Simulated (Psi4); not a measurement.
Geometry relaxation, with input and output: SiO₂ (part 1 of 4)

SiO₂, SMILES O=[Si]=O, computed with wB97X-D/cc-pVDZ, RKS (Psi4 1.11).

The geometry comes from this level: GFN2-xTB.

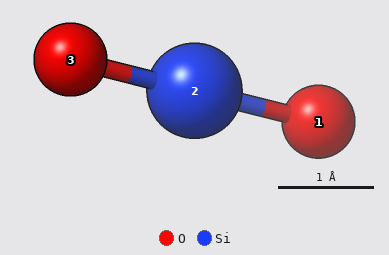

Fig. 1: The starting structure (ball-and-stick view, seen at an oblique angle; atoms are numbered from 1 in the order of the input). Bond lengths as drawn: O–Si 1.49 Å.

**The input (run.py)**
```python
import psi4

psi4.set_memory('1600 MB')
psi4.set_num_threads(1)
psi4.set_output_file('psi4.out', False)

m = psi4.geometry("""
0 1
O      1.30623539     2.30034471     0.97082790
Si    -0.00137950     0.00083148    -0.00030236
O     -1.30487479    -2.30119509    -0.97052554
units bohr
symmetry c1
""")

options = {'basis': 'cc-pVDZ', 'reference': 'rks', 'puream': True, 'scf_type': 'pk', 'dft_radial_points': 25, 'dft_spherical_points': 50, 'g_convergence': 'gau_tight', 'geom_maxiter': 50}
psi4.set_options(options)

energy_value = psi4.optimize('wb97x-d', molecule=m)
print(f'total energy {energy_value:.8f} hartree = {energy_value * 27.211386:.5f} eV')
m.save_xyz_file('final.xyz', False)
for k, v in sorted(psi4.core.scalar_variables().items()):
    print(f'{k:45s} {v:18.10f}')
```

Run as:
```bash
python run.py
```

**What the program printed**
```
Psi4 1.11 release

gradient() will perform analytic gradient computation.

   => Loading Basis Set <=

    Name: CC-PVDZ
    Role: ORBITAL
    Keyword: BASIS

   => WB97X-D: Empirical Dispersion <=

    Chai and Head-Gordon Dispersion Correction

        s6 =       1.000000

         ---------------------------------------------------------
                                   SCF
                              RKS Reference
                        1 Threads,   1525 MiB Core
         ---------------------------------------------------------

  ==> Geometry <==

    Molecular point group: c1
    Full point group: Cs

    Geometry (in Bohr), charge = 0, multiplicity = 1:

       Center              X                  Y                   Z               Mass
    ------------   -----------------  -----------------  -----------------  -----------------
         O            1.555939613453     2.349362665074     0.000000000000    15.994914619570
         SI          -0.001116476312     0.000684715522    -0.000000000000    27.976926534650
         O           -1.553986769284    -2.350560310470    -0.000000000000    15.994914619570

  Running in c1 symmetry.

  Rotational constants: A = 669971.68524  B =      0.23700  C =      0.23700 [cm^-1]
  Rotational constants: A = 20085245830.72598  B =   7105.09609  C =   7105.09357 [MHz]
  Nuclear repulsion =   90.849657300185001

  Charge       = 0
  Multiplicity = 1
  Electrons    = 30
  Nalpha       = 15
  Nbeta        = 15

  ==> Algorithm <==

  SCF Algorithm Type is PK.
  DIIS enabled.
  MOM disabled.
  Fractional occupation disabled.
  Guess Type is SAD.
  Energy threshold   = 1.00e-08
  Density threshold  = 1.00e-08
  Integral threshold = 1.00e-12

  ==> Primary Basis <==

  Basis Set: CC-PVDZ
    Blend: CC-PVDZ
    Number of shells: 20
    Number of basis functions: 46
    Number of Cartesian functions: 49
    Spherical Harmonics?: true
    Max angular momentum: 2

  ==> DFT Potential <==

   => LibXC <=

    Version 7.1.2

   => Composite Functional: WB97X-D <=

    wB97X-D Hyb-GGA Exchange-Correlation Functional

    Deriv               =              1
    GGA                 =           TRUE
    Meta                =          FALSE

    Exchange Hybrid     =           TRUE
    MP2 Hybrid          =          FALSE

   => Exchange-Correlation Functionals <=

    1.0000   wB97X-D range-separated functional

   => Exact (HF) Exchange <=

    0.7780            HF,LR [omega = 0.2000]
    0.2220               HF

   => LibXC Density Thresholds  <==

    XC_HYB_GGA_XC_WB97X_D:  1.00E-14

   => Molecular Quadrature <=

    Radial Scheme          =       TREUTLER
    Pruning Scheme         =           NONE
    Nuclear Scheme         =       TREUTLER

    Blocking Scheme        =         OCTREE
    BS radius alpha        =              1
    Pruning alpha          =              1
    Radial Points          =             25
    Spherical Points       =             50
    Total Points           =           3642
    Total Blocks           =             42
    Max Points             =            233
    Max Functions          =             46
    Weights Tolerance      =       1.00E-15

  ==> Integral Setup <==

  Using in-core PK algorithm.
   Calculation information:
      Number of atoms:                   3
      Number of AO shells:              20
      Number of primitives:             94
      Number of atomic orbitals:        49
      Number of basis functions:        46

      Integral cutoff                 1.00e-12
      Number of threads:                 1

  Performing in-core PK
  Using 1754463 doubles for integral storage.
  We computed 21865 shell quartets total.
  Whereas there are 22155 unique shell quartets.

  Computing range-separated integrals for PK
  We computed 21865 wK shell quartets total.
  Whereas there are 22155 wK unique shell quartets.

  ==> DiskJK: Disk-Based J/K Matrices <==

    J tasked:                  Yes
    K tasked:                  Yes
    wK tasked:                 Yes
    Omega:               2.000E-01
    Memory [MiB]:             1139
    Schwarz Cutoff:          1E-12

  Cached 100.0% of DFT collocation blocks in 0.005 [GiB].

  Minimum eigenvalue in the overlap matrix is 1.5832524869E-02.
  Reciprocal condition number of the overlap matrix is 5.3375687905E-03.
    Using symmetric orthogonalization.

  ==> Pre-Iterations <==

  SCF Guess: Superposition of Atomic Densities via on-the-fly atomic UHF (no occupation information).

   -------------------------
    Irrep   Nso     Nmo
   -------------------------
     A         46      46
   -------------------------
    Total      46      46
   -------------------------

  ==> Iterations <==

                        Total Energy        Delta E     RMS |[F,P]|

   @RKS iter SAD:  -439.05698518281014   -4.39057e+02   0.00000e+00
   @RKS iter   1:  -439.50531471445350   -4.48330e-01   2.05267e-02 DIIS/ADIIS
   @RKS iter   2:  -439.01943864290303    4.85876e-01   3.15303e-02 DIIS/ADIIS
   @RKS iter   3:  -439.86752928087270   -8.48091e-01   1.71220e-03 DIIS/ADIIS
   @RKS iter   4:  -439.86958844994905   -2.05917e-03   3.67818e-04 DIIS/ADIIS
   @RKS iter   5:  -439.86969825362985   -1.09804e-04   9.28627e-05 DIIS
   @RKS iter   6:  -439.86970789304473   -9.63941e-06   1.19961e-05 DIIS
   @RKS iter   7:  -439.86970825239462   -3.59350e-07   1.25014e-05 DIIS
   @RKS iter   8:  -439.86970839720783   -1.44813e-07   2.48473e-06 DIIS
   @RKS iter   9:  -439.86970840897527   -1.17674e-08   3.65484e-07 DIIS
   @RKS iter  10:  -439.86970840916518   -1.89914e-10   3.19999e-08 DIIS
   @RKS iter  11:  -439.86970840916734   -2.16005e-12   4.06351e-09 DIIS
  Energy and wave function converged.

  ==> Post-Iterations <==

   Electrons on quadrature grid:
      Ntotal   =   30.0028958942 ; deviation = 2.896e-03

    Orbital Energies [Eh]
    ---------------------

    Doubly Occupied:

       1A    -66.379592     2A    -19.277364     3A    -19.277334
       4A     -5.486838     5A     -3.831450     6A     -3.831450
       7A     -3.829313     8A     -1.100192     9A     -1.074193
      10A     -0.552680    11A     -0.476944    12A     -0.472461
      13A     -0.472461    14A     -0.424201    15A     -0.424201

    Virtual:

      16A     -0.035847    17A      0.058828    18A      0.058829
      19A      0.248664    20A      0.348434    21A      0.362832
      22A      0.362833    23A      0.400612    24A      0.402564
      25A      0.615217    26A      0.615218    27A      0.791382
      28A      0.805104    29A      1.027533    30A      1.059533
      31A      1.059534    32A      1.145040    33A      1.145040
      34A      1.401630    35A      1.701166    36A      1.915204
      37A      2.645926    38A      2.674972    39A      2.682460
      40A      2.696745    41A      2.696745    42A      2.711559
      43A      2.999418    44A      2.999419    45A      3.184609
      46A      3.309265

    Final Occupation by Irrep:
              A
    DOCC [    15 ]
    NA   [    15 ]
    NB   [    15 ]

  @RKS Final Energy:  -439.86970840916734

   => Energetics <=

    Nuclear Repulsion Energy =             90.8496573001850010
    One-Electron Energy =                -788.8428050529811344
    Two-Electron Energy =                 285.4873102790579082
    DFT Exchange-Correlation Energy =     -27.3637249719369926
    Empirical Dispersion Energy =          -0.0001459634920721
    VV10 Nonlocal Energy =                  0.0000000000000000
    Total Energy =                       -439.8697084091673446

Computation Completed

Properties will be evaluated at   0.000000,   0.000000,   0.000000 [a0]

Properties computed using the SCF density matrix

 Multipole Moments:

 ------------------------------------------------------------------------------------
     Multipole            Electronic (a.u.)      Nuclear  (a.u.)        Total (a.u.)
 ------------------------------------------------------------------------------------

 L = 1.  Multiply by 2.5417464519 to convert [e a0] to [Debye]
 Dipole X            :         -0.0022386           -0.0000079           -0.0022465
 Dipole Y            :          0.0013795            0.0000049            0.0013844
 Dipole Z            :          0.0000000           -0.0000000            0.0000000
 Magnitude           :                                                    0.0026388

 ------------------------------------------------------------------------------------

	total time  =          2 seconds =       0.03 minutes

         ------------------------------------------------------------
                                   SCF GRAD
         ------------------------------------------------------------

  ==> Geometry <==

    Molecular point group: c1
    Full point group: Cs

    Geometry (in Bohr), charge = 0, multiplicity = 1:

       Center              X                  Y                   Z               Mass
    ------------   -----------------  -----------------  -----------------  -----------------
         O            1.555939613453     2.349362665074     0.000000000000    15.994914619570
         SI          -0.001116476312     0.000684715522    -0.000000000000    27.976926534650
         O           -1.553986769284    -2.350560310470    -0.000000000000    15.994914619570

  Nuclear repulsion =   90.849657300185001

  ==> Basis Set <==

  Basis Set: CC-PVDZ
    Blend: CC-PVDZ
    Number of shells: 20
    Number of basis functions: 46
    Number of Cartesian functions: 49
    Spherical Harmonics?: true
    Max angular momentum: 2

  ==> DirectJKGrad: Integral-Direct SCF Gradients <==

    Gradient:                    1
    J tasked:                  Yes
    K tasked:                  Yes
    wK tasked:                 Yes
    Omega:               2.000E-01
    Integrals threads:           1
    Schwarz Cutoff:          1E-12

   => Molecular Quadrature <=

    Radial Scheme          =       TREUTLER
    Pruning Scheme         =           NONE
    Nuclear Scheme         =       TREUTLER

    Blocking Scheme        =         OCTREE
    BS radius alpha        =              1
    Pruning alpha          =              1
    Radial Points          =             25
    Spherical Points       =             50
    Total Points           =           3642
    Total Blocks           =             42
    Max Points             =            233
    Max Functions          =             46
    Weights Tolerance      =       1.00E-15

  -Total Gradient:
     Atom            X                  Y                   Z
    ------   -----------------  -----------------  -----------------
       1       -0.029969223124    -0.045423486330    -0.000000000000
       2       -0.000131676915    -0.000065931443    -0.000000000000
       3        0.030160141220     0.045448213168     0.000000000000

	total time  =          4 seconds =       0.07 minutes

    			-----------------------------------------

    			 OPTKING 3.0: for geometry optimizations

    			        with contributions from

    			-----------------------------------------

	                            ===> Fragment 1 <==

	 Z (Atomic Numbers)          Masses                          Geom
	       8.000000            15.994915          1.55593961  2.34936267  0.00000000
	      14.000000            27.976927         -0.00111648  0.00068472 -0.00000000
	       8.000000            15.994915         -1.55398677 -2.35056031 -0.00000000

	 - Coordinate -           - BOHR/RAD -       - ANG/DEG -
	 R(1,2)           =         2.817927           1.491183
	 R(2,3)           =         2.817758           1.491093
	 L(1,2,3)         =         3.139851         179.900218
	 l(1,2,3)         =         3.141593         180.000000

	        --- Internal Coordinate Step in ANG or DEG, aJ/ANG or AJ/DEG ---
	-------------------------------------------------------------------------------
	           Coordinate      Previous         Force          Change          New
	           ----------      --------        ------          ------        ------
	               R(1,2)       1.49118        0.44834        0.03581       1.52700
	               R(2,3)       1.49109        0.44939        0.03588       1.52698
	             L(1,2,3)     179.90022        0.00002        0.06033     179.96055
	             l(1,2,3)     180.00000       -0.00000       -0.00000     180.00000
	-------------------------------------------------------------------------------

	                                 ==> Convergence Check <==

	Measures of convergence in internal coordinates in au.

	Criteria marked as inactive (o), active & met (*), and active & unmet ( ).

	----------------------------------------------------------------------------------------------~
	   Step    Total Energy     Delta E     Max Force     RMS Force      Max Disp      RMS Disp   ~
	----------------------------------------------------------------------------------------------~
	  Convergence Criteria              o    1.50e-05 *    1.00e-05 *    6.00e-05 *    4.00e-05 *~
	----------------------------------------------------------------------------------------------~
	     1    -439.86970841   -4.40e+02 o    5.45e-02      3.85e-02      6.78e-02      4.79e-02    ~
	----------------------------------------------------------------------------------------------

Next Geometry in Ang
	Fragment 1 (Ang)

	    O   0.8429284072   1.2732572442  -0.0000000000
	   Si  -0.0001483697   0.0000974405   0.0000000000
	    O  -0.8423374507  -1.2736261155  -0.0000000000

    Structure for next step:
    Molecular point group: c1
    Full point group: Cs

    Geometry (in Bohr), charge = 0, multiplicity = 1:

    O            1.592736771526     2.406207500173    -0.000000000000
    SI          -0.000447439705     0.000284157071     0.000000000000
    O           -1.591954148545    -2.406704523238    -0.000000000000

gradient() will perform analytic gradient computation.

  ==> Geometry <==

    Molecular point group: c1
    Full point group: Cs

    Geometry (in Bohr), charge = 0, multiplicity = 1:

       Center              X                  Y                   Z               Mass
    ------------   -----------------  -----------------  -----------------  -----------------
         O            1.592736771526     2.406207500173    -0.000000000000    15.994914619570
         SI          -0.000447439705     0.000284157071     0.000000000000    27.976926534650
         O           -1.591954148545    -2.406704523238    -0.000000000000    15.994914619570

  Running in c1 symmetry.

  Rotational constants: A = 4087172.52827  B =      0.22600  C =      0.22600 [cm^-1]
  Rotational constants: A = 122530349852.11646  B =   6775.41017  C =   6775.40979 [MHz]
  Nuclear repulsion =   88.716874366412810

  Charge       = 0
  Multiplicity = 1
  Electrons    = 30
  Nalpha       = 15
  Nbeta        = 15

  ==> Algorithm <==

  SCF Algorithm Type is PK.
  DIIS enabled.
  MOM disabled.
  Fractional occupation disabled.
  Guess Type is READ.
  Energy threshold   = 1.00e-08
  Density threshold  = 1.00e-08
  Integral threshold = 1.00e-12

   => Molecular Quadrature <=

    Radial Scheme          =       TREUTLER
    Pruning Scheme         =           NONE
    Nuclear Scheme         =       TREUTLER

    Blocking Scheme        =         OCTREE
    BS radius alpha        =              1
    Pruning alpha          =              1
    Radial Points          =             25
    Spherical Points       =             50
    Total Points           =           3644
    Total Blocks           =             42
    Max Points             =            240
    Max Functions          =             46
    Weights Tolerance      =       1.00E-15

   => Loading Basis Set <=

    Name: CC-PVDZ
    Role: ORBITAL
    Keyword: BASIS

  Reading orbitals from file scr/psi4.default.18087.180.npy, no projection.

  ==> Integral Setup <==

  Using in-core PK algorithm.
   Calculation information:
      Number of atoms:                   3
      Number of AO shells:              20
      Number of primitives:             94
      Number of atomic orbitals:        49
      Number of basis functions:        46

      Integral cutoff                 1.00e-12
      Number of threads:                 1

  Performing in-core PK
  Using 1754463 doubles for integral storage.
  We computed 21755 shell quartets total.
  Whereas there are 22155 unique shell quartets.

  Computing range-separated integrals for PK
  We computed 21755 wK shell quartets total.
  Whereas there are 22155 wK unique shell quartets.

  ==> DiskJK: Disk-Based J/K Matrices <==

    J tasked:                  Yes
    K tasked:                  Yes
    wK tasked:                 Yes
    Omega:               2.000E-01
    Memory [MiB]:             1139
    Schwarz Cutoff:          1E-12

  Cached 100.0% of DFT collocation blocks in 0.005 [GiB].

  Minimum eigenvalue in the overlap matrix is 1.7718646049E-02.
  Reciprocal condition number of the overlap matrix is 6.0314066899E-03.
    Using symmetric orthogonalization.

  ==> Pre-Iterations <==

  SCF Guess: Orbitals guess was supplied from a previous computation.

   -------------------------------------------------------
    Irrep   Nso     Nmo     Nalpha   Nbeta   Ndocc  Nsocc
   -------------------------------------------------------
     A         46      46      15      15      15       0
   -------------------------------------------------------
    Total      46      46      15      15      15       0
   -------------------------------------------------------

  ==> Iterations <==

                        Total Energy        Delta E     RMS |[F,P]|
```

Timing: the Psi4 run behind this (3 atoms in its input) took 34 s of wall time on one thread of AMD EPYC 7R43 (Zen 3). The host was shared with other jobs, which can slow a run.
